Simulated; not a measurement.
**HfGeW4: what a guessed cell relaxes into**

The task: take a trial cell of HfGeW4 to zero force and stress.

Computed with an electronic-structure code (DFT PBE, scalar-relativistic, plane waves, PAW, unless a step's input says otherwise).

**1. The system as given**

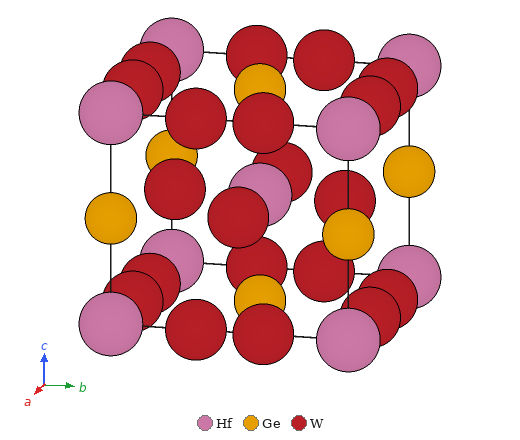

Start, viewed slightly off an axis; hafnium pink, germanium amber, tungsten red. Atoms on the faces are drawn again on the opposite ones. The cell drawn here is the conventional one.

Structure file:

```xyz
6
Lattice="-3.3149 3.3149 2.9623 3.3149 -3.3149 2.9623 3.3149 3.3149 -2.9623" Properties=species:S:1:pos:R:3 pbc="T T T"
Hf    0.0000    0.0000    0.0000
Ge    0.0000    0.0000    2.9623
W     2.3743    0.0000    0.0000
W     4.2555    0.0000    0.0000
W     0.0000    2.3743    0.0000
W     0.0000    4.2555    0.0000
```

A structure generator made this guess: random cell by space group and Wyckoff sites (I4/mmm, No. 139). The dimensions are guesses.

**2. Probe: one point on a coarse mesh**

File input.yaml:

```yaml
crystal:
  lattice:
    - [-3.31492091, 3.31492091, 2.96231458]
    - [3.31492091, -3.31492091, 2.96231458]
    - [3.31492091, 3.31492091, -2.96231458]
  atoms:
    - { symbol: Hf, position: [0.0, 0.0, 0.0] }
    - { symbol: Ge, position: [0.5, 0.5, 0.0] }
    - { symbol: W, position: [0.0, 0.35812502, 0.35812502] }
    - { symbol: W, position: [0.0, 0.64187498, 0.64187498] }
    - { symbol: W, position: [0.35812502, 0.0, 0.35812502] }
    - { symbol: W, position: [0.64187498, 0.0, 0.64187498] }
basis:
  ecutwfc: 420
kpoints:
  mp_grid: { grid: [4, 4, 4] }
hamiltonian:
  xc: pbe
scf:
  occupations: { method: gaussian, width: 0.1 }
  lower_state_search: "off"
output:
  forces: true
  stress: true
  eigenvalues: true
```

Command:

```bash
$ dft run input.yaml --threads 1 --pin off --max-ram 2560MiB --backend cpu --events-out ev --progress --plain --runs-dir out
```

The log of the run, shortened:

```text
[...]
SCF converged after 9 iterations
Free energy (F): -61534.811950 eV
[...]
E sigma→0 (E₀):  -61534.799175 eV
Entropy (-TS):   -0.025550 eV (-4.258 meV/atom)
Fermi energy:    15.101244 eV
[...]
--- Forces (eV/Å), atoms counted from 1 ---
  atom   1  Hf     0.00000000     0.00000000     0.00000000
  atom   2  Ge    -0.00000000     0.00000000    -0.00000000
  atom   3  W    -13.69026603    -0.00000000    -0.00000000
  atom   4  W     13.69026603     0.00000000     0.00000000
  atom   5  W     -0.00000000   -13.69026603     0.00000000
  atom   6  W      0.00000000    13.69026603     0.00000000
[...]
--- Stress (GPa, compression-positive) ---
       61.692040       0.000000       0.000000
        0.000000      61.692040       0.000000
       -0.000000       0.000000     -17.799066
  P = ⅓ Tr σ = 35.1950 GPa (351.950 kbar)
--- Band table (eV; the first three rows and the last of 13) ---
[...]
```

Run time: 13 s. Hardware: 1 thread of Intel Xeon at 2.50GHz (Skylake/Cascade Lake), shared host; peak memory 0.48 GiB.

Read-out: pressure 35.2 GPa, largest force 13.69 eV/Å, gap on this mesh none (metal). A guess like this is first relaxed loosely on the coarse mesh.

(Continued in part 2 of 3.)
